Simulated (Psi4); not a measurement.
## CH$_{2}$I$_{2}$: single-point calculation

- system: CH$_{2}$I$_{2}$, SMILES ICI
- method: HF/def2-SVPD, RHF, core potentials def2 (Psi4 1.11)

The geometry comes from this level: PBE0-D4/def2-TZVP.

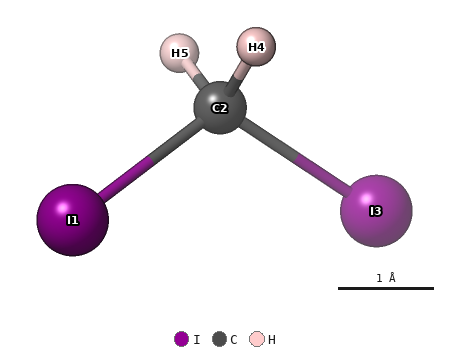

Figure 1. The structure (ball-and-stick view, seen at a tilt; atoms are numbered from 1 in the order of the input).

**Input file (run.py)**
```python
import psi4

psi4.set_memory(1600000000)
psi4.set_num_threads(1)
psi4.core.set_output_file('ch2i2.out', False)

geom = psi4.geometry("""
0 1
I     -0.649400    -0.998600     1.624400
C     -0.133200     0.090700    -0.122200
I      1.923900     0.045000    -0.642100
H     -0.403500     1.126400     0.047700
H     -0.688000    -0.337100    -0.949100
symmetry c1
""")

psi4.set_options({
    'basis': 'def2-SVPD',
    'scf_type': 'df',
    'guess': 'gwh',
})

e_tot, wfn = psi4.energy('hf', molecule=geom, return_wfn=True)
print('E =', round(e_tot, 9))
for k, v in sorted(psi4.core.scalar_variables().items()):
    print(f'{k:45s} {v:18.10f}')
```

Launch command:
```bash
python run.py
```

**What the program printed**
```
=> Loading Basis Set <=

    Name: DEF2-SVPD
    Role: ORBITAL
    Keyword: BASIS

    !!!  WARNING: ECP capability is in beta. Please check occupations closely.  !!!

         ---------------------------------------------------------
                                   SCF
                              RHF Reference
                        1 Threads,   1525 MiB Core
         ---------------------------------------------------------

  ==> Geometry <==

    Molecular point group: c1
    Full point group: C1

    Geometry (in Angstrom), charge = 0, multiplicity = 1:

       Center              X                  Y                   Z               Mass
    ------------   -----------------  -----------------  -----------------  -----------------
         I           -1.243226377627    -0.553785629568     1.167819790174   126.904471900000
         C           -0.727026377627     0.535514370432    -0.578780209826    12.000000000000
         I            1.330073622373     0.489814370432    -1.098680209826   126.904471900000
         H           -0.997326377627     1.571214370432    -0.408880209826     1.007825032230
         H           -1.281826377627     0.107714370432    -1.405680209826     1.007825032230

  Running in c1 symmetry.

  Rotational constants: A =      0.76060  B =      0.02064  C =      0.02017 [cm^-1]
  Rotational constants: A =  22802.28962  B =    618.68887  C =    604.68177 [MHz]
  Nuclear repulsion =  193.142789874403377

  Charge       = 0
  Multiplicity = 1
  Electrons    = 58
  Nalpha       = 29
  Nbeta        = 29

  ==> Algorithm <==

  SCF Algorithm Type is DF.
  DIIS enabled.
  MOM disabled.
  Fractional occupation disabled.
  Guess Type is GWH.
  Energy threshold   = 1.00e-06
  Density threshold  = 1.00e-06
  Integral threshold = 1.00e-12

  ==> Primary Basis <==

  Basis Set: DEF2-SVPD
    Blend: DEF2-SVPD
    Number of shells: 42
    Number of basis functions: 106
    Number of Cartesian functions: 114
    Spherical Harmonics?: true
    Max angular momentum: 2

  Core potential: DEF2-SVPD
    Number of shells: 8
    Number of ECP primitives: 58
    Number of ECP core electrons: 56
    Max angular momentum: 3

   => Loading Basis Set <=

    Name: (DEF2-SVPD AUX)
    Role: JKFIT
    Keyword: DF_BASIS_SCF

  ==> Integral Setup <==

  DFHelper Memory: AOs need 0.051 GiB; user supplied 1.118 GiB.
  SCF_SUBTYPE=INCORE selected. In-core MEM_DF algorithm will be used.
  Using in-core AOs.

  ==> MemDFJK: Density-Fitted J/K Matrices <==

    J tasked:                   Yes
    K tasked:                   Yes
    wK tasked:                   No
    Memory [MiB]:              1144
    Algorithm:                 Core
    Schwarz Cutoff:           1E-12
    Mask sparsity (%):       0.6764
    Fitting Condition:        1E-10

   => Auxiliary Basis Set <=

  Basis Set: (DEF2-SVPD AUX)
    Blend: DEF2-UNIVERSAL-JKFIT
    Number of shells: 129
    Number of basis functions: 547
    Number of Cartesian functions: 747
    Spherical Harmonics?: true
    Max angular momentum: 5

  Minimum eigenvalue in the overlap matrix is 4.9230195758E-04.
  Reciprocal condition number of the overlap matrix is 6.3953223443E-05.
    Using symmetric orthogonalization.

  ==> Pre-Iterations <==

  SCF Guess: Generalized Wolfsberg-Helmholtz applied to core Hamiltonian.

   -------------------------------------------------------
    Irrep   Nso     Nmo     Nalpha   Nbeta   Ndocc  Nsocc
   -------------------------------------------------------
     A        106     106      29      29      29       0
   -------------------------------------------------------
    Total     106     106      29      29      29       0
   -------------------------------------------------------

  ==> Iterations <==

                           Total Energy        Delta E     RMS |[F,P]|

   @DF-RHF iter   1:  -619.35461335168384   -6.19355e+02   1.82872e-01 ADIIS
   @DF-RHF iter   2:  -631.98436982063618   -1.26298e+01   1.01970e-02 ADIIS/DIIS
   @DF-RHF iter   3:  -632.23189532322772   -2.47526e-01   3.57678e-03 ADIIS/DIIS
   @DF-RHF iter   4:  -632.28771595787009   -5.58206e-02   7.69153e-04 ADIIS/DIIS
   @DF-RHF iter   5:  -632.29232479944790   -4.60884e-03   3.05576e-04 ADIIS/DIIS
   @DF-RHF iter   6:  -632.29315394474565   -8.29145e-04   5.90444e-05 DIIS
   @DF-RHF iter   7:  -632.29323927762107   -8.53329e-05   1.86763e-05 DIIS
   @DF-RHF iter   8:  -632.29324561065744   -6.33304e-06   4.81933e-06 DIIS
   @DF-RHF iter   9:  -632.29324602865063   -4.17993e-07   8.92025e-07 DIIS
  Energy and wave function converged.

  ==> Post-Iterations <==

    Orbital Energies [Eh]
    ---------------------

    Doubly Occupied:

       1A    -11.343362     2A     -7.748189     3A     -7.748183
       4A     -5.605160     5A     -5.605153     6A     -5.592163
       7A     -5.592157     8A     -5.592042     9A     -5.592036
      10A     -2.300904    11A     -2.300723    12A     -2.295051
      13A     -2.294988    14A     -2.294888    15A     -2.294870
      16A     -2.281460    17A     -2.281459    18A     -2.281454
      19A     -2.281453    20A     -1.034669    21A     -0.898605
      22A     -0.822811    23A     -0.648124    24A     -0.534874
      25A     -0.489316    26A     -0.385923    27A     -0.380669
      28A     -0.375097    29A     -0.359779

    Virtual:

      30A      0.035006    31A      0.055402    32A      0.082440
      33A      0.084061    34A      0.089796    35A      0.093519
      36A      0.105708    37A      0.119782    38A      0.134379
      39A      0.170100    40A      0.177917    41A      0.179810
      42A      0.190192    43A      0.201843    44A      0.211610
      45A      0.233145    46A      0.243267    47A      0.259699
      48A      0.281349    49A      0.286195    50A      0.291459
      51A      0.325802    52A      0.339200    53A      0.379072
      54A      0.404638    55A      0.412967    56A      0.415830
      57A      0.438139    58A      0.478926    59A      0.487262
      60A      0.489848    61A      0.493616    62A      0.498588
      63A      0.525165    64A      0.655681    65A      0.691862
      66A      0.692470    67A      0.718925    68A      0.729192
      69A      0.761912    70A      0.769829    71A      0.795836
      72A      0.802285    73A      0.803736    74A      0.807965
      75A      0.844621    76A      0.867633    77A      0.887189
      78A      0.964267    79A      1.020667    80A      1.050649
      81A      1.051111    82A      1.096051    83A      1.148063
      84A      1.209006    85A      1.238074    86A      1.247637
      87A      1.324670    88A      1.816968    89A      1.861984
      90A      1.981760    91A      2.151033    92A      2.239954
      93A      2.253095    94A      2.415640    95A      2.511139
      96A      2.710559    97A      3.173599    98A      3.360670
      99A     19.418941   100A     19.429961   101A     19.483434
     102A     19.547998   103A     19.970746   104A     20.148012
     105A     56.791117   106A     56.861788

    Final Occupation by Irrep:
              A
    DOCC [    29 ]
    NA   [    29 ]
    NB   [    29 ]

  @DF-RHF Final Energy:  -632.29324602865063

   => Energetics <=

    Nuclear Repulsion Energy =            193.1427898744033769
    One-Electron Energy =               -1472.3614055458056100
    Two-Electron Energy =                 646.9253696427515479
    Total Energy =                       -632.2932460286506284

Computation Completed

Properties will be evaluated at   0.000000,   0.000000,   0.000000 [a0]

Properties computed using the SCF density matrix

 Multipole Moments:

 ------------------------------------------------------------------------------------
     Multipole            Electronic (a.u.)      Nuclear  (a.u.)        Total (a.u.)
 ------------------------------------------------------------------------------------

 L = 1.  Multiply by 2.5417464519 to convert [e a0] to [Debye]
 Dipole X            :          8.1028115           -8.4473213           -0.3445097
 Dipole Y            :         -5.9686565            6.2223645            0.2537080
 Dipole Z            :          6.4508931           -6.7250669           -0.2741739
 Magnitude           :                                                    0.5081595

 ------------------------------------------------------------------------------------

	total time  =          3 seconds =       0.05 minutes
```

**Standard output**
```
E = -632.293246029
CURRENT ENERGY                                   -632.2932460287
CURRENT REFERENCE ENERGY                         -632.2932460287
DD SOLVATION ENERGY                                 0.0000000000
HF KINETIC ENERGY                                 266.0955626823
HF POTENTIAL ENERGY                              -898.3888087109
HF TOTAL ENERGY                                  -632.2932460287
HF VIRIAL RATIO                                     3.3761886130
NUCLEAR REPULSION ENERGY                          193.1427898744
ONE-ELECTRON ENERGY                             -1472.3614055458
PCM POLARIZATION ENERGY                             0.0000000000
PE ENERGY                                           0.0000000000
SCF ITERATION ENERGY                             -632.2932460287
SCF ITERATIONS                                      9.0000000000
SCF TOTAL ENERGY                                 -632.2932460287
TWO-ELECTRON ENERGY                               646.9253696428
```

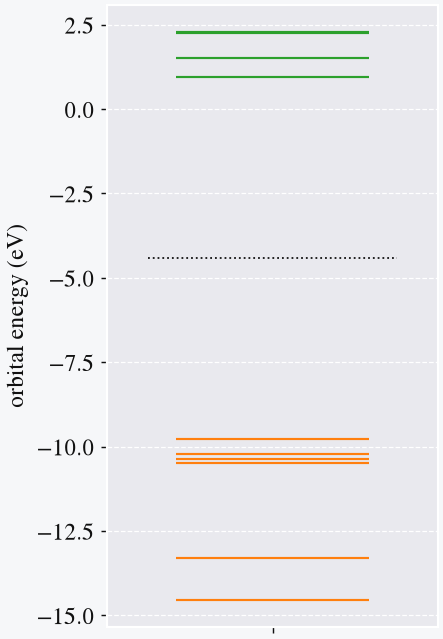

Figure 2. Orbital energies near the frontier; the dotted line parts filled from empty levels, and levels within 0.02 eV of each other stand side by side. Highest filled −9.79 eV, lowest empty 0.95 eV, 10.74 eV apart.

**Key numbers**

| quantity | value |
| --- | --- |
| outcome | converged |
| total energy | −632.293246 hartree |
| basis functions | 106 |
| HOMO | −9.79 eV |
| LUMO | 0.95 eV |
| dipole moment | 1.29 D |
| hardware | 1 thread of Intel Xeon @ 2.50GHz (Skylake/Cascade Lake), 16 GiB of memory available, shared host |
| wall time | 4.2 s |
| peak memory | 0.24 GiB |
